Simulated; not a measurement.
# Calculations on C3H7F2N

### Relaxation

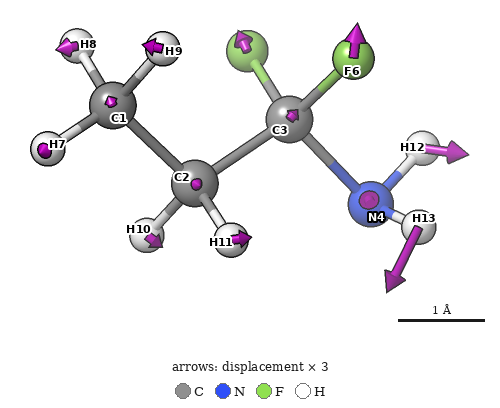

This is a relaxation of C3H7F2N. The starting structure is drawn; purple arrows show the displacements, magnified 3 times. The two geometries are superimposed by the best rigid fit.

A ball-and-stick model, seen at a tilt.

The run was meant to prepare an end point of a later path (torsion) calculation, from a guessed geometry; whether the relaxed structure still is that end point isn't judged here.

The calculation used RKS B3LYP/STO-3G. (no spin polarisation; force threshold 0.015 eV/Å; at most 40 steps)

### What happened in the run?

The atom that moves furthest after the best rigid fit is an H atom (0.29 Å). Largest moves by element: H 0.29 Å, F 0.14 Å, N 0.11 Å, C 0.06 Å. Near-neighbour distances that change, for instance: H–N 0.960 → 1.062 Å, C–F 1.330 → 1.402 Å, C–F 1.351 → 1.413 Å, C–H 1.162 → 1.101 Å. Among the angles between lasting bonds that change: N–C–F 105.8° → 111.8°, C–N–H 99.6° → 104.5°, C–C–H 106.3° → 110.4°. Over 9 accepted moves (10 points after the start) the energy falls by 0.928 eV. Largest force component: 5.6 eV/Å at the start, 0.0074 eV/Å at the end. The line search rejected the trial step at point 7 of the run, counted from 0. Cost: 36 s on 1 thread of Arm Neoverse V1 (shared host), peak memory 0.12 GiB.

Limits of the set-up: STO-3G is a minimal basis, so the numbers are rough.

### Relaxation

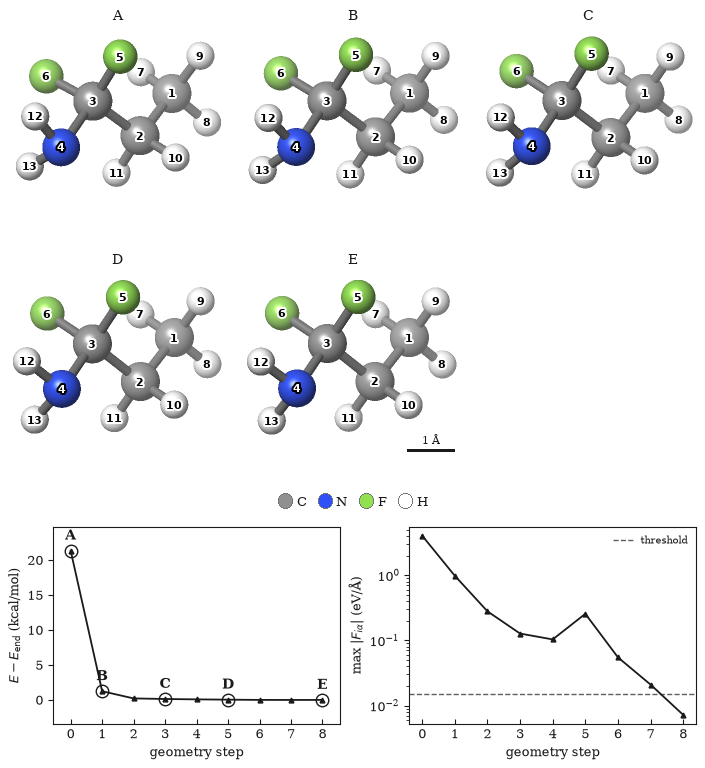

Frames of a relaxation of C3H7F2N, marked on the history of the run. The picture is a ball-and-stick view, seen from a free direction.

The run was meant to prepare an end point of a later path (torsion) calculation, from a guessed geometry; whether the relaxed structure still is that end point isn't judged here.

Theory: RKS B3LYP/STO-3G. Set-up: no spin polarisation; force threshold 0.015 eV/Å; at most 40 steps.

What happens along the run?

The energy falls by 21.4 kcal/mol in 8 geometry steps. The largest force component goes from 4 to 0.0072 eV/Å. The atom that moves furthest after the best rigid fit is H13 (0.27 Å). By element the largest moves are H 0.27 Å, F 0.16 Å, N 0.10 Å, C 0.06 Å. Near-neighbour distances that change, for instance: N4–H13 0.960 → 1.062 Å, C3–F5 1.330 → 1.402 Å, C3–F6 1.351 → 1.413 Å, C1–H9 1.162 → 1.101 Å. Among the angles between lasting bonds that change: N4–C3–F6 105.8° → 111.8°, C3–N4–H12 99.6° → 104.5°, C1–C2–H11 106.3° → 110.4°. From step 0 to 1: H12 moves most (0.10 Å), energy −20.1 kcal/mol. From step 1 to 3: H13 moves most (0.08 Å), energy −1.11 kcal/mol. From step 3 to 5: H13 moves most (0.12 Å), energy −0.10 kcal/mol. From step 5 to 8: H13 moves most (0.05 Å), energy −0.04 kcal/mol.

```csv
step,"E − E(0), kcal/mol","largest force component, eV/Å"
0,0.00,4.0410
1,-20.11,0.9800
2,-21.14,0.2794
3,-21.22,0.1273
4,-21.27,0.1035
5,-21.32,0.2558
6,-21.35,0.0549
7,-21.35,0.0210
8,-21.36,0.0072
```

Limits of the set-up: STO-3G is a minimal basis, so the numbers are rough.

### Path

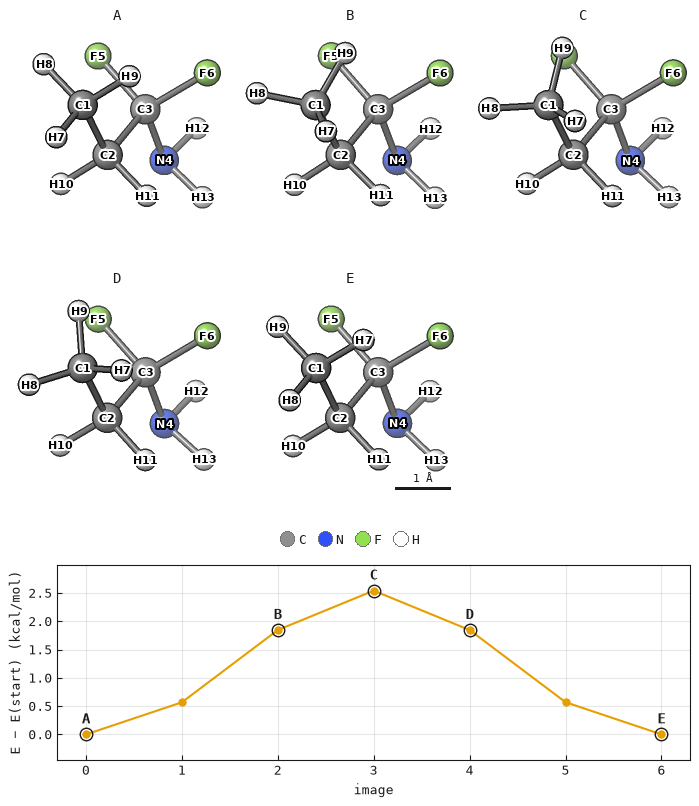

A search for the minimum-energy path of C₃H₇F₂N by the nudged elastic band. Images are numbered from 0 (start) to 6 (end). Frames A to E are images 0, 2, 3, 4, 6. The picture is a ball-and-stick view, seen from a free direction.

Computed with RKS B3LYP/STO-3G.

Input
```yaml
crystal:
  periodic: [false, false, false]
  atoms:
    - { symbol: C, position_ang: [-0.88245, -1.55, 0.291811] }
    - { symbol: C, position_ang: [0.364356, -0.655301, 0.05184] }
    - { symbol: C, position_ang: [-0.053271, 0.854619, -0.233875] }
    - { symbol: "N", position_ang: [1.204934, 1.672831, -0.555782] }
    - { symbol: F, position_ang: [-0.904891, 0.939449, -1.344] }
    - { symbol: F, position_ang: [-0.756773, 1.387256, 0.869634] }
    - { symbol: H, position_ang: [-0.578588, -2.591221, 0.478058] }
    - { symbol: H, position_ang: [-1.542559, -1.529792, -0.588981] }
    - { symbol: H, position_ang: [-1.452528, -1.190057, 1.162194] }
    - { symbol: H, position_ang: [0.941467, -1.013703, -0.817117] }
    - { symbol: H, position_ang: [1.026703, -0.672585, 0.934408] }
    - { symbol: H, position_ang: [0.870027, 2.681855, -0.566865] }
    - { symbol: H, position_ang: [1.783972, 1.63195, 0.333475] }
basis:
  gaussian: { orbitals: STO-3G }
hamiltonian:
  xc: b3lyp
neb:
  order_check: false
  images: 5
  f_tol: 0.03
  max_iterations: 60
  initial_path: idpp
  final_atoms:
    - { symbol: C, position_ang: [-0.88370602, -1.55553691, 0.25652506] }
    - { symbol: C, position_ang: [0.33847375, -0.66430096, -0.09712234] }
    - { symbol: C, position_ang: [-0.05617155, 0.87838726, -0.12089426] }
    - { symbol: "N", position_ang: [1.16650509, 1.70497654, -0.54255359] }
    - { symbol: F, position_ang: [-1.07183219, 1.12301699, -1.05547937] }
    - { symbol: F, position_ang: [-0.54908803, 1.27897232, 1.1411435] }
    - { symbol: H, position_ang: [-1.27602186, -1.29281324, 1.25110788] }
    - { symbol: H, position_ang: [-0.59653028, -2.61789344, 0.26239655] }
    - { symbol: H, position_ang: [-1.68684874, -1.41370966, -0.48282447] }
    - { symbol: H, position_ang: [0.73671592, -0.92341805, -1.0926144] }
    - { symbol: H, position_ang: [1.14522252, -0.8062959, 0.64243031] }
    - { symbol: H, position_ang: [0.87549917, 2.71396887, -0.37564952] }
    - { symbol: H, position_ang: [1.87818121, 1.53994718, 0.22833465] }
```

Run as
```bash
dft run input.yaml --threads 1 --pin off --max-ram 2048MiB --backend cpu --events-out ev --progress --plain --runs-dir out
```

Describe the mechanism and the energy profile.

Answer. The two ends have the same energy, and the highest point, image 3, lies 2.54 kcal/mol above the start. The motion is a rotation about the C1–C2 bond by about 120°. No bond forms or breaks between the ends. The band converged in 4 iterations. The largest component of the band force went from 0.97 to 0.023 eV/Å. The climbing image converged on the top of the path. Its vibrational analysis gives one imaginary mode (222i cm⁻¹), as a transition state must have.

Limits of the set-up: STO-3G is a minimal basis, so the numbers are rough.
